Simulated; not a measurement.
Atomic calculation, with input and output: Ca⁵⁺

System: the Ca⁵⁺ ion in the configuration [Ne] 3s2 3p3 (3p: 2 up, 1 down).
Method: non-relativistic Kohn-Sham, SCAN, spin-polarised, spherical densities, point nucleus (the in-house radial solver).

### Input
```
Z 20
configuration [Ne] 3s2 3p2 3p1
relativity non-relativistic
functional scan,scan
spin polarised
nucleus point
```

Energies in input and log are in hartree, lengths in bohr.

### The program's output
```
1s      1   1.0000        -148.14549544
2s      1   1.0000         -18.33117239
2p      1   3.0000         -15.46744659
3s      1   1.0000          -4.35778156
3p      1   2.0000          -3.58277264
1s      2   1.0000        -148.12648520
2s      2   1.0000         -18.32092635
2p      2   3.0000         -15.44713878
3s      2   1.0000          -4.26591696
3p      2   1.0000          -3.49434927
Etot -669.3539207422673
Ekin 668.8180132588877
Encl -1541.3583054008468
Eh 236.9359602659364
Exc -33.74958886624465
err 1.3801222388339214e-06
it 17
```

### Slater integrals of the outer shells (hartree)

```csv
integral,value
"F0(3p,3p)",0.8033
"F2(3p,3p)",0.4115
"F0(3p,3s)",0.8186
"G1(3p,3s)",0.5502
"F0(3p,2p)",1.0784
"F2(3p,2p)",0.2185
"G0(3p,2p)",0.0880
"G2(3p,2p)",0.0909
"F0(3s,3s)",0.8354
"F0(3s,2p)",1.1012
"G1(3s,2p)",0.0931
"F0(2p,2p)",2.8010
"F2(2p,2p)",1.3119
```

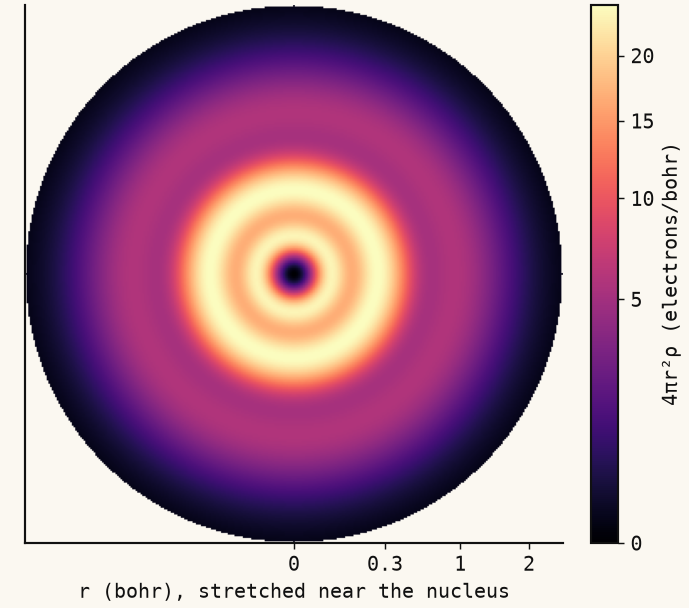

Figure 1. The radial density 4πr²ρ as a disc about the nucleus, with the radius drawn as r to the power 0.5. There are 3 maxima, at r = 0.0531, 0.257 and 0.939 bohr, parted by minima at 0.124 and 0.698 bohr, inside which lie 2.2 and 10.4 electrons.

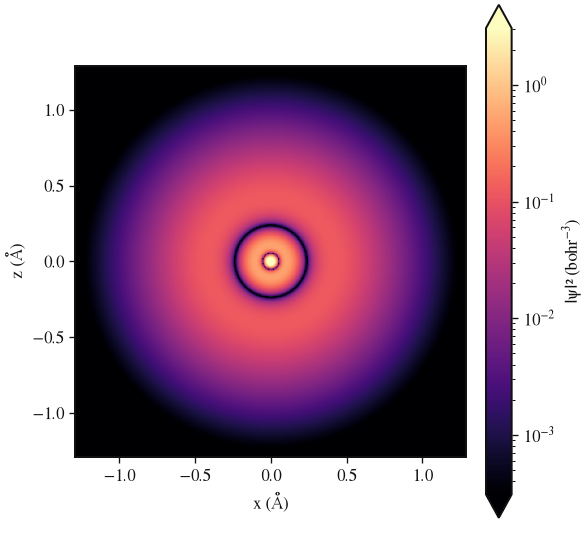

Figure 2. The 3s orbital of up spin. The radial function comes from the spherical calculation and is multiplied by a real spherical harmonic; the overall sign is chosen so that the largest lobe of P(r) is positive. In the xz plane through the nucleus, the colour gives |ψ|² on a logarithmic scale. (1 bohr = 0.529 Å.) It has no angular node and 2 radial nodes, at r = 0.102 and 0.450 bohr. The outermost maximum of P² lies at 0.961 bohr, ⟨r⟩ = 1.08 bohr, 90 % of the charge lies within 1.58 bohr, and the eigenvalue is −118.6 eV, with 1 electron in the shell for this spin.

### Summary

- outcome: converged
- total energy: −669.353921 hartree
- kinetic energy: 668.818013 hartree
- electron–nucleus energy: −1541.3583 hartree
- Hartree energy: 236.935960 hartree
- exchange–correlation energy: −33.749589 hartree
- radius at density 0.001 e/bohr³: 2.51 bohr
- SCF iterations: 17
- hardware: 1 CPU thread, shared host

Time and hardware: the run behind this took 0.19 s of wall time on one thread (processor not recorded).
